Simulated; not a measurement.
# CH6B with multiplicity 2: reaction (atom abstraction by a radical), part 2 of 3

How high is the barrier for the reaction (atom abstraction by a radical)? Relax the two ends, then run a nudged elastic band between them. Meant to form: H2–C5; to break: B1–H2. The start is a guess near the saddle point, from which both ends are pulled out.

UKS BHLYP-D4/cc-pVDZ. Earlier steps stand in the parts before.

## (6) Relaxing end B

It starts where the restrained run ended.

Input file input.yaml:

```yaml
crystal:
  periodic: [false, false, false]
  atoms:
    - { symbol: B, position_ang: [-0.022388, -0.139662, -0.296198] }
    - { symbol: H, position_ang: [0.085449, -0.906593, 1.96174] }
    - { symbol: H, position_ang: [1.03183, 0.419629, -0.252247] }
    - { symbol: H, position_ang: [-1.123674, 0.321588, -0.317921] }
    - { symbol: C, position_ang: [0.023397, -0.115122, 2.725835] }
    - { symbol: H, position_ang: [-0.632229, -0.460761, 3.528285] }
    - { symbol: H, position_ang: [1.023097, 0.079056, 3.118499] }
    - { symbol: H, position_ang: [-0.385382, 0.801764, 2.293508] }
magnetization:
  spin_polarized: true
  initial_magnetization: 1
basis:
  gaussian: { orbitals: cc-pVDZ }
hamiltonian:
  xc: { name: BHLYP }
  dispersion: d4
relax:
  f_tol: 0.03
  max_steps: 50
output:
  orbitals: {}
```

Launch:

```console
dft run input.yaml --threads 1 --pin off --max-ram 2048MiB --backend cpu --events-out ev --progress --plain --runs-dir out
```

The log of the run:

```text
Warning: RAYON_NUM_THREADS=1 ignored (pool sized by the plan → 1); use --threads N
The last accepted step is kept in <dir> (removed where the run ends without a failure and the disk answers)
Engine: dft, aarch64-unknown-linux-gnu
Functional definition: BHLYP
  parameter a = 0.5
  exchange = (1 - a)*b88_x + a*exact_x
  correlation = lyp_c
619 factors; integrals over basis functions are off by at most 4.1e-4 eV
mean field evaluation 1: about -1804.4496 eV, gradient 2.2e1 eV
mean field evaluation 2: about -1805.4747 eV, gradient 1.6e1 eV
mean field evaluation 4: about -1806.8392 eV, gradient 2.6e-1 eV
mean field evaluation 8: about -1806.8786 eV, gradient 4.4e-2 eV
mean field evaluation 16: about -1806.8788 eV, gradient 3.4e-5 eV
mean field -1806.87884670 eV, -66.4015728696 hartree, gradient 3.5e-5 eV, S^2 0.751543; 2 other end points of the search recorded, 0 dependent functions left out
the calculation of the forces begins
reference -1806.87899573 eV, -66.4015783467 hartree; 9, 8 occupied and 49, 50 virtual orbitals, 619 factors
relax step   1: F+E_penalty+E_count = -1806.95428041 eV  Δ(F+E_penalty+E_count) = +0.000e0 eV  max|allowed force component| = 1.409e-1 eV/Å  Δτ_max = 0.0000 Å  (39 SCF iters, accepted)
these checks for a lower state are left out or cut short: starts, cluster_reference, orbital_swaps, neighbouring_geometries, increment
619 factors; integrals over basis functions are off by at most 4.9e-4 eV
mean field -1806.87895841 eV, -66.4015769749 hartree, gradient 2.1e-5 eV, S^2 0.751555; 0 other end points of the search recorded, 0 dependent functions left out
the calculation of the forces begins
reference -1806.87910707 eV, -66.4015824382 hartree; 9, 8 occupied and 49, 50 virtual orbitals, 619 factors
relax step   2: F+E_penalty+E_count = -1806.95552286 eV  Δ(F+E_penalty+E_count) = -1.242e-3 eV  max|allowed force component| = 2.839e-2 eV/Å  Δτ_max = 0.0388 Å  (29 SCF iters, accepted)
619 factors; integrals over basis functions are off by at most 4.9e-4 eV
mean field evaluation 32: about -1805.4725 eV, gradient 1.6e1 eV
mean field -1806.87895841 eV, -66.4015769749 hartree, gradient 2.1e-5 eV, S^2 0.751555; 3 other end points of the search recorded, 0 dependent functions left out
the calculation of the forces begins
reference -1806.87910707 eV, -66.4015824382 hartree; 9, 8 occupied and 49, 50 virtual orbitals, 619 factors
Total energy: -1806.95567153 eV, -66.4043961300 hartree
Atom 0 at    -0.024800    -0.145952    -0.261243 Å, force     0.004745     0.003880     0.008385 eV/Å
Atom 1 at     0.094737    -0.895491     1.938227 Å, force     0.000904     0.016592     0.028387 eV/Å
Atom 2 at     1.026984     0.417681    -0.218758 Å, force    -0.004723     0.000464    -0.006201 eV/Å
Atom 3 at    -1.127733     0.311174    -0.280770 Å, force     0.001304    -0.004621     0.000085 eV/Å
Atom 4 at     0.025671    -0.112245     2.704060 Å, force    -0.007868    -0.013484    -0.022670 eV/Å
Atom 5 at    -0.642858    -0.459734     3.494450 Å, force     0.002223     0.003662    -0.014922 eV/Å
Atom 6 at     1.020572     0.075109     3.111982 Å, force    -0.004949    -0.002651    -0.008009 eV/Å
Atom 7 at    -0.372474     0.809357     2.273553 Å, force     0.008364    -0.003842     0.014946 eV/Å
Dipole moment:    -0.002901     0.088602     0.102982 e Å
```

Run time: 6.7 s. Hardware: 1 thread of Arm Neoverse V1, shared host; peak memory 0.12 GiB.

Step by step:

```tsv
step	energy from step 1 (eV)	largest force component (eV/Å)
1	0.0000	0.1409
2	-0.0012	0.0284
```

Step 1 is the start.

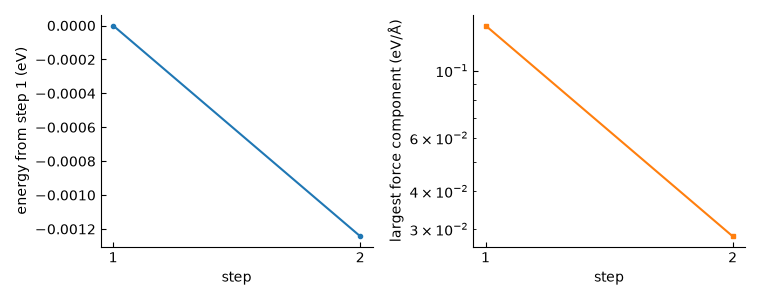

How energy and force went from step to step.

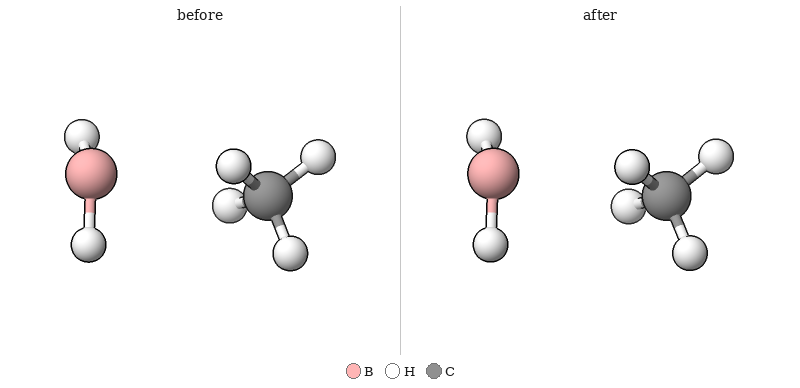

The structure before (left) and after (right), drawn at the same scale.

After: Bond lengths: B1–H3 1.194 Å, B1–H4 1.194 Å, H2–C5 1.098 Å, C5–H6 1.092 Å, C5–H7 1.091 Å, C5–H8 1.092 Å. Angles: H3–B1–H4 129.3°, H2–C5–H6 108.4°, H2–C5–H7 109.0°, H2–C5–H8 110.5°, H6–C5–H7 110.0°, H6–C5–H8 109.3°, H7–C5–H8 109.6°.

## (7) Nudged elastic band

crystal.atoms is end A as relaxed above, and neb.final_atoms is end B, turned to lie on A. With 9 inner images the band has 11 in all. The start path is listed, through a guess of the saddle.

Input file input.yaml:

```yaml
crystal:
  periodic: [false, false, false]
  atoms:
    - { symbol: B, position_ang: [0.004709, -0.001217, -0.56542] }
    - { symbol: H, position_ang: [0.001811, -0.001903, 0.631108] }
    - { symbol: H, position_ang: [1.041377, -0.000253, -1.164229] }
    - { symbol: H, position_ang: [-1.029187, -0.000432, -1.168987] }
    - { symbol: C, position_ang: [-0.004281, 0.00088, 3.759743] }
    - { symbol: H, position_ang: [-0.589479, -0.909965, 3.775531] }
    - { symbol: H, position_ang: [1.075896, -0.050056, 3.70968] }
    - { symbol: H, position_ang: [-0.500746, 0.962846, 3.784076] }
magnetization:
  spin_polarized: true
  initial_magnetization: 1
basis:
  gaussian: { orbitals: cc-pVDZ }
hamiltonian:
  xc: { name: BHLYP }
  dispersion: d4
neb:
  order_check: false
  images: 9
  f_tol: 0.05
  max_iterations: 60
  final_atoms:
    - { symbol: B, position_ang: [-0.01872656, -0.07560263, -0.26550664] }
    - { symbol: H, position_ang: [0.11632395, -0.90532458, 1.90407603] }
    - { symbol: H, position_ang: [1.01878798, 0.51168164, -0.19919321] }
    - { symbol: H, position_ang: [-1.13256483, 0.35468779, -0.27010581] }
    - { symbol: C, position_ang: [0.02695508, -0.1537937, 2.69903459] }
    - { symbol: H, position_ang: [-0.63385631, -0.54750428, 3.47409347] }
    - { symbol: H, position_ang: [1.01639257, 0.04226234, 3.1160542] }
    - { symbol: H, position_ang: [-0.39321188, 0.77349341, 2.30304936] }
  initial_path:
    images:
      - { positions_ang: [[0.004709, -0.001217, -0.56542], [0.001811, -0.001903, 0.631108], [1.041377, -0.000253, -1.164229], [-1.029187, -0.000432, -1.168987], [-0.004281, 0.00088, 3.759743], [-0.589479, -0.909965, 3.775531], [1.075896, -0.050056, 3.70968], [-0.500746, 0.962846, 3.784076]] }
      - { positions_ang: [[0.0037219, -0.00095749, -0.45233595], [0.00144439, -0.00152083, 0.79288645], [1.03913941, -0.00018027, -1.05041241], [-1.02951179, -0.0003235, -1.05416028], [-0.00338917, 0.00069133, 3.57779445], [-0.58459703, -0.90408842, 3.66453201], [1.06980295, -0.0499412, 3.61181387], [-0.49651066, 0.95622038, 3.67138386]] }
      - { positions_ang: [[0.00273481, -0.00069798, -0.33925189], [0.00107779, -0.00113867, 0.9546649], [1.03690181, -0.00010753, -0.93659581], [-1.02983658, -0.000215, -0.93933356], [-0.00249734, 0.00050266, 3.3958459], [-0.57971507, -0.89821184, 3.55353301], [1.0637099, -0.0498264, 3.51394774], [-0.49227532, 0.94959476, 3.55869172]] }
      - { positions_ang: [[0.00174771, -0.00043847, -0.22616784], [0.00071118, -0.0007565, 1.11644335], [1.03466422, -3.48e-05, -0.82277922], [-1.03016137, -0.00010649, -0.82450685], [-0.0016055, 0.00031398, 3.21389734], [-0.5748331, -0.89233527, 3.44253402], [1.05761685, -0.04971159, 3.4160816], [-0.48803998, 0.94296914, 3.44599958]] }
      - { positions_ang: [[0.00076061, -0.00017896, -0.11308378], [0.00034457, -0.00037433, 1.2782218], [1.03242662, 3.794e-05, -0.70896263], [-1.03048616, 2.01e-06, -0.70968013], [-0.00071367, 0.00012531, 3.03194879], [-0.56995114, -0.88645869, 3.33153503], [1.0515238, -0.04959679, 3.31821547], [-0.48380464, 0.93634351, 3.33330744]] }
      - { positions_ang: [[-0.00022649, 8.055e-05, 2.7e-07], [-2.203e-05, 7.84e-06, 1.44000025], [1.03018903, 0.00011067, -0.59514603], [-1.03081095, 0.00011051, -0.59485341], [0.00017816, -6.336e-05, 2.85000024], [-0.56506917, -0.88058211, 3.22053604], [1.04543076, -0.04948199, 3.22034934], [-0.4795693, 0.92971789, 3.22061531]] }
      - { positions_ang: [[-0.0039265, -0.01505609, -0.05310111], [0.02324716, -0.18105865, 1.53281541], [1.02790882, 0.10242487, -0.51595547], [-1.05116173, 0.07102597, -0.52990389], [0.00553354, -0.03080943, 2.81980711], [-0.5788266, -0.81396655, 3.27124752], [1.03962312, -0.03113312, 3.19949031], [-0.46229781, 0.898473, 3.03710212]] }
      - { positions_ang: [[-0.00762652, -0.03019272, -0.10620249], [0.04651636, -0.36212513, 1.62563056], [1.02562861, 0.20473906, -0.4367649], [-1.0715125, 0.14194142, -0.46495437], [0.01088893, -0.0615555, 2.78961398], [-0.59258403, -0.74735098, 3.32195901], [1.03381548, -0.01278426, 3.17863129], [-0.44502633, 0.8672281, 2.85358893]] }
      - { positions_ang: [[-0.01132653, -0.04532936, -0.15930387], [0.06978556, -0.54319162, 1.71844572], [1.0233484, 0.30705325, -0.35757434], [-1.09186328, 0.21285688, -0.40000485], [0.01624431, -0.09230156, 2.75942085], [-0.60634146, -0.68073541, 3.3726705], [1.02800785, 0.00556461, 3.15777226], [-0.42775485, 0.83598321, 2.67007574]] }
      - { positions_ang: [[-0.01502655, -0.06046599, -0.21240526], [0.09305475, -0.7242581, 1.81126087], [1.02106819, 0.40936745, -0.27838378], [-1.11221405, 0.28377234, -0.33505533], [0.02159969, -0.12304763, 2.72922772], [-0.62009888, -0.61411985, 3.42338198], [1.02220021, 0.02391347, 3.13691323], [-0.41048336, 0.80473831, 2.48656255]] }
      - { positions_ang: [[-0.01872656, -0.07560263, -0.26550664], [0.11632395, -0.90532458, 1.90407603], [1.01878798, 0.51168164, -0.19919321], [-1.13256483, 0.35468779, -0.27010581], [0.02695508, -0.1537937, 2.69903459], [-0.63385631, -0.54750428, 3.47409347], [1.01639257, 0.04226234, 3.1160542], [-0.39321188, 0.77349341, 2.30304936]] }
```

Launch:

```console
dft run input.yaml --threads 1 --pin off --max-ram 2048MiB --backend cpu --events-out ev --progress --plain --runs-dir out
```

The log of the run:

```text
Warning: RAYON_NUM_THREADS=1 ignored (pool sized by the plan → 1); use --threads N
Engine: dft, aarch64-unknown-linux-gnu
Functional definition: BHLYP
  parameter a = 0.5
  exchange = (1 - a)*b88_x + a*exact_x
  correlation = lyp_c
617 factors; integrals over basis functions are off by at most 5.2e-4 eV
mean field evaluation 1: about -1805.4709 eV, gradient 1.6e1 eV
mean field evaluation 2: about -1806.3149 eV, gradient 9.6e0 eV
mean field evaluation 4: about -1806.7989 eV, gradient 2.3e-1 eV
mean field evaluation 8: about -1806.8320 eV, gradient 2.4e-3 eV
mean field -1806.83203410 eV, -66.3998525384 hartree, gradient 1.5e-5 eV, S^2 0.754738; 0 other end points of the search recorded, 0 dependent functions left out
[... 5 lines left out ...]
mean field -1806.87894488 eV, -66.4015764778 hartree, gradient 3.3e-5 eV, S^2 0.751555; 2 other end points of the search recorded, 0 dependent functions left out
[... 2 lines left out ...]
NEB end point (image 0): max|allowed force component| = 1.085e-2 eV/Å (the criterion of neb.relax_end_points is 1.000e-2)
NEB end point (image 10): max|allowed force component| = 2.899e-2 eV/Å (the criterion of neb.relax_end_points is 1.000e-2)
[... 1 line left out ...]
mean field -1806.78799042 eV, -66.3982339631 hartree, gradient 3.7e-5 eV, S^2 0.754604; 0 other end points of the search recorded, 0 dependent functions left out
[... 4 lines left out ...]
mean field -1806.66394611 eV, -66.3936754189 hartree, gradient 6.5e-6 eV, S^2 0.754535; 0 other end points of the search recorded, 0 dependent functions left out
[... 3 lines left out ...]
mean field -1806.44852325 eV, -66.3857587746 hartree, gradient 7.2e-6 eV, S^2 0.755442; 0 other end points of the search recorded, 0 dependent functions left out
[... 4 lines left out ...]
mean field -1806.16708569 eV, -66.3754161350 hartree, gradient 4.5e-5 eV, S^2 0.759845; 0 other end points of the search recorded, 0 dependent functions left out
[... 3 lines left out ...]
mean field -1806.01687745 eV, -66.3698960841 hartree, gradient 6.2e-5 eV, S^2 0.762370; 2 other end points of the search recorded, 0 dependent functions left out
[... 4 lines left out ...]
mean field -1806.06721217 eV, -66.3717458509 hartree, gradient 3.2e-5 eV, S^2 0.760734; 2 other end points of the search recorded, 0 dependent functions left out
[... 4 lines left out ...]
mean field -1806.22864188 eV, -66.3776782833 hartree, gradient 1.5e-5 eV, S^2 0.754283; 2 other end points of the search recorded, 0 dependent functions left out
[... 4 lines left out ...]
mean field -1806.47423873 eV, -66.3867038011 hartree, gradient 3.0e-5 eV, S^2 0.752531; 2 other end points of the search recorded, 0 dependent functions left out
[... 3 lines left out ...]
[...]
NEB iter   1: max|band force component| = 2.493e0 eV/Å  barrier→ = 0.7886 eV  barrier← = 0.8656 eV  Δτ_max = 0.1908 Å  (386 SCF iters)
NEB iter   2: max|band force component| = 2.097e0 eV/Å  barrier→ = 0.7240 eV  barrier← = 0.8011 eV  Δτ_max = 0.1957 Å  (312 SCF iters)
[... from here on, the SCF cycles and remarks between the steps are left out, and one step in 2 is shown ...]
NEB iter   4: max|band force component| = 3.627e0 eV/Å  barrier→ = 0.6964 eV  barrier← = 0.7735 eV  Δτ_max = 0.1032 Å  (296 SCF iters)
NEB iter   6: max|band force component| = 3.000e0 eV/Å  barrier→ = 0.8487 eV  barrier← = 0.9258 eV  Δτ_max = 0.1020 Å  (293 SCF iters)
NEB iter   8: max|band force component| = 4.360e0 eV/Å  barrier→ = 0.3526 eV  barrier← = 0.4297 eV  Δτ_max = 0.1004 Å  (295 SCF iters)
NEB iter  10: max|band force component| = 1.975e0 eV/Å  barrier→ = 0.3883 eV  barrier← = 0.4654 eV  Δτ_max = 0.1020 Å  (296 SCF iters)
NEB iter  12: max|band force component| = 3.390e0 eV/Å  barrier→ = 0.8001 eV  barrier← = 0.8771 eV  Δτ_max = 0.1054 Å  (298 SCF iters)
NEB iter  14: max|band force component| = 1.317e0 eV/Å  barrier→ = 0.1159 eV  barrier← = 0.1930 eV  Δτ_max = 0.1978 Å  (289 SCF iters)
NEB iter  16: max|band force component| = 1.251e0 eV/Å  barrier→ = 0.2073 eV  barrier← = 0.2844 eV  Δτ_max = 0.1040 Å  (293 SCF iters)
NEB iter  18: max|band force component| = 1.392e0 eV/Å  barrier→ = 0.2223 eV  barrier← = 0.2993 eV  CI = image 5  Δτ_max = 0.1010 Å  (296 SCF iters)
NEB iter  20: max|band force component| = 3.688e0 eV/Å  barrier→ = 0.9857 eV  barrier← = 1.0628 eV  CI = image 2  Δτ_max = 0.1011 Å  (289 SCF iters)
NEB iter  22: max|band force component| = 2.889e0 eV/Å  barrier→ = 0.5381 eV  barrier← = 0.6151 eV  CI = image 1  Δτ_max = 0.1011 Å  (280 SCF iters)
NEB iter  24: max|band force component| = 1.600e0 eV/Å  barrier→ = 0.1604 eV  barrier← = 0.2374 eV  CI = image 2  Δτ_max = 0.2000 Å  (287 SCF iters)
NEB iter  26: max|band force component| = 6.871e-1 eV/Å  barrier→ = 0.0275 eV  barrier← = 0.1046 eV  CI = image 1  Δτ_max = 0.1938 Å  (293 SCF iters)
NEB iter  28: max|band force component| = 6.126e-1 eV/Å  barrier→ = 0.0225 eV  barrier← = 0.0995 eV  CI = image 1  Δτ_max = 0.1544 Å  (281 SCF iters)
NEB iter  30: max|band force component| = 3.486e0 eV/Å  barrier→ = 0.3673 eV  barrier← = 0.4444 eV  CI = image 2  Δτ_max = 0.1000 Å  (284 SCF iters)
NEB iter  32: max|band force component| = 2.293e0 eV/Å  barrier→ = 0.2463 eV  barrier← = 0.3234 eV  CI = image 1  Δτ_max = 0.1991 Å  (293 SCF iters)
NEB iter  34: max|band force component| = 1.847e0 eV/Å  barrier→ = 0.1362 eV  barrier← = 0.2133 eV  CI = image 2  Δτ_max = 0.2000 Å  (287 SCF iters)
NEB iter  36: max|band force component| = 3.967e0 eV/Å  barrier→ = 0.7843 eV  barrier← = 0.8614 eV  CI = image 1  Δτ_max = 0.1008 Å  (291 SCF iters)
NEB iter  38: max|band force component| = 4.018e-1 eV/Å  barrier→ = 0.0110 eV  barrier← = 0.0881 eV  CI = image 1  Δτ_max = 0.2000 Å  (290 SCF iters)
NEB iter  40: max|band force component| = 3.274e-1 eV/Å  barrier→ = 0.0023 eV  barrier← = 0.0794 eV  CI = image 1  Δτ_max = 0.1940 Å  (286 SCF iters)
NEB iter  42: max|band force component| = 1.974e0 eV/Å  barrier→ = 0.2388 eV  barrier← = 0.3158 eV  CI = image 2  Δτ_max = 0.2000 Å  (295 SCF iters)
NEB iter  44: max|band force component| = 2.193e0 eV/Å  barrier→ = 0.2735 eV  barrier← = 0.3506 eV  CI = image 5  Δτ_max = 0.1004 Å  (293 SCF iters)
NEB iter  46: max|band force component| = 3.346e0 eV/Å  barrier→ = 0.8905 eV  barrier← = 0.9676 eV  CI = image 1  Δτ_max = 0.0995 Å  (287 SCF iters)
NEB iter  48: max|band force component| = 1.743e0 eV/Å  barrier→ = 0.1342 eV  barrier← = 0.2112 eV  CI = image 5  Δτ_max = 0.0986 Å  (267 SCF iters)
NEB iter  50: max|band force component| = 4.309e-1 eV/Å  barrier→ = -0.0120 eV  barrier← = 0.0651 eV  CI = image 5  Δτ_max = 0.1851 Å  (286 SCF iters)
NEB iter  52: max|band force component| = 1.542e0 eV/Å  barrier→ = 0.1522 eV  barrier← = 0.2293 eV  CI = image 1  Δτ_max = 0.2000 Å  (289 SCF iters)
NEB iter  54: max|band force component| = 5.026e-1 eV/Å  barrier→ = -0.0054 eV  barrier← = 0.0717 eV  CI = image 1  Δτ_max = 0.0717 Å  (293 SCF iters)
NEB iter  56: max|band force component| = 1.214e0 eV/Å  barrier→ = 0.1329 eV  barrier← = 0.2100 eV  CI = image 2  Δτ_max = 0.1017 Å  (297 SCF iters)
NEB iter  58: max|band force component| = 3.445e0 eV/Å  barrier→ = 0.5772 eV  barrier← = 0.6542 eV  CI = image 1  Δτ_max = 0.1011 Å  (293 SCF iters)
NEB iter  60: max|band force component| = 1.837e0 eV/Å  barrier→ = 0.3594 eV  barrier← = 0.4364 eV  CI = image 2  Δτ_max = 0.1020 Å  (290 SCF iters)
[...]
this run last wrote the band of iteration 60 to <dir>
Error: NEB band did not converge after 60 iterations: max|band force component| = 1.84e0 eV/Å (threshold 5.0e-2); raise `neb.max_iterations` in a new run, which can start from the last band evaluated (`neb.initial_path`, with `crystal.atoms` and `neb.final_atoms` set to its first and last images), add images, or start from endpoints closer to local minima. Where this run's directory can be resumed (`checkpoint.write`), a resume goes on for up to `neb.max_iterations` more; to start a new run from the last band, take its images' positions from the `neb_iteration` event of iteration 60 (`data.images[].positions_ang`), in the event stream of the run that computed that iteration (not this run's, if it was resumed behind it). With `checkpoint.write`, `steps/00-neb/state/checkpoint.json` in the run directory holds the last saved band, under `neb.evaluated.images[].positions_ang` (a band under a hybrid functional on support functions is neither saved nor resumed: `neb.initial_path` says where its path is): check the last entry of `neb.iterations` there, which is earlier than 60 if that iteration was not saved or its write failed. If the band's step has no `state` directory and holds `state.next`, a write was cut short, and the file is under `state.next` instead (behind a loss of power it can be under `state.prev`)
this run wrote the band of iteration 60 to <dir> as well, whether or not its events were kept: a new run's `neb.initial_path` can list its `images[].positions_ang`
a run's events are kept only if it was started with --events-out <file>, and are in that file
```

It took 17 min on 1 thread of Arm Neoverse V1, shared host; peak memory 0.12 GiB.

(Continued in part 3 of 3.)
